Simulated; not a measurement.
Input of the run:

```
crystal:
  lattice:
    - [6.2651282034, 0.0, 0.154947832]
    - [0.0, 7.500911048, 0.0]
    - [-0.111066488, 0.0, 6.4964909949]
  atoms:
    - { symbol: Pd, position: [0.0, 0.0, 0.0] }
    - { symbol: Pt, position: [0.0, 0.5, 0.0] }
    - { symbol: Pt, position: [0.0, 0.7500973478, 0.5] }
    - { symbol: Pt, position: [0.0, 0.2499026522, 0.5] }
    - { symbol: Se, position: [0.7915391511, 0.0, 0.335272086] }
    - { symbol: Se, position: [0.7912633733, 0.5, 0.3352159053] }
    - { symbol: Se, position: [0.7916382483, 0.7495589577, 0.8344499573] }
    - { symbol: Se, position: [0.7916382483, 0.2504410423, 0.8344499573] }
    - { symbol: Se, position: [0.2083617517, 0.7495589577, 0.1655500427] }
    - { symbol: Se, position: [0.2083617517, 0.2504410423, 0.1655500427] }
    - { symbol: Se, position: [0.2087366267, 0.5, 0.6647840947] }
    - { symbol: Se, position: [0.2084608489, 0.0, 0.664727914] }
basis:
  ecutwfc: 420
kpoints:
  mp_grid: { grid: [6, 6, 6] }
  band_path:
    path:
      - [0.0, 0.0, 0.0]
      - [0.0, -0.5, 0.0]
      - [0.0, -0.5, -0.5]
      - [0.0, 0.0, -0.5]
      - [0.0, 0.0, 0.0]
      - [-0.5, 0.0, -0.5]
      - [-0.5, -0.5, -0.5]
      - [0.0, -0.5, 0.0]
      - [-0.5, -0.5, 0.0]
      - [-0.5, 0.0, 0.0]
      - [0.0, 0.0, 0.0]
    npoints: 10
hamiltonian:
  xc: pbe
scf:
  occupations: { method: gaussian, width: 0.02 }
  n_extra_bands: 30
output:
  forces: true
  stress: true
  eigenvalues: true
  populations: true
  dos: { projected: true, de: 0.02, nscf_kmesh: { grid: [9, 9, 9] } }
  bader: false
  write_density: true
  write_potential: true
  elf: true
  volumetric_format: npy
```

Run as:
```bash
dft run input.yaml --threads 4 --pin off --max-ram 8192MiB --backend cpu --events-out ev --progress --plain --runs-dir out
```

Predict the main features of the band structure. The path is Γ–Z–D–B–Γ–A–E–Z–C2–Y2–Γ.

The bands leave a gap. The gap along this path is 0.42 eV and indirect, from the valence-band top between Γ and Z to the conduction-band bottom between E and Z; the smallest direct gap is 0.66 eV, between E and Z. The top valence band spans 0.7 eV and the lowest conduction band 0.7 eV. The direct gaps are 1.28 eV at D, 1.18 eV at C2 and 1.46 eV at B.

The structure is an invented one, so it need not be a known or stable phase. Spin-orbit coupling is left out, which matters for Pt.

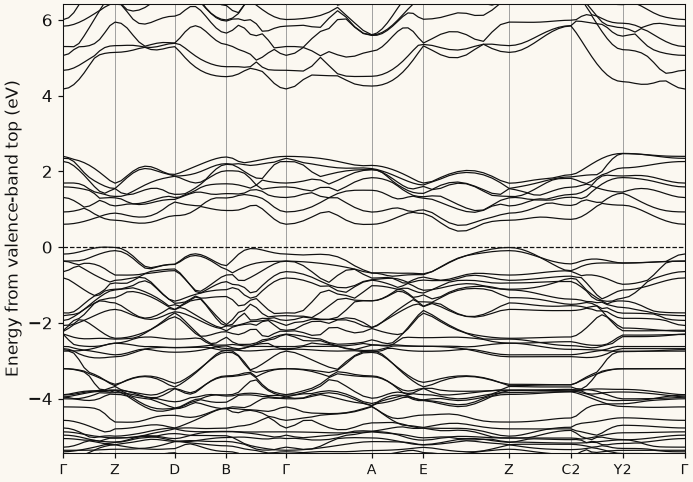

Band structure. Energies are counted from the top of the valence band. The path runs straight from each named point to the next.

Time and hardware: the PBE single point behind this (12 atoms in its input) took 5.5 min on 4 threads of Intel Xeon at 2.5 GHz (Skylake/Cascade Lake), with a peak memory of 4.6 GiB. The host was shared, so the time is rough. The program was a development build.
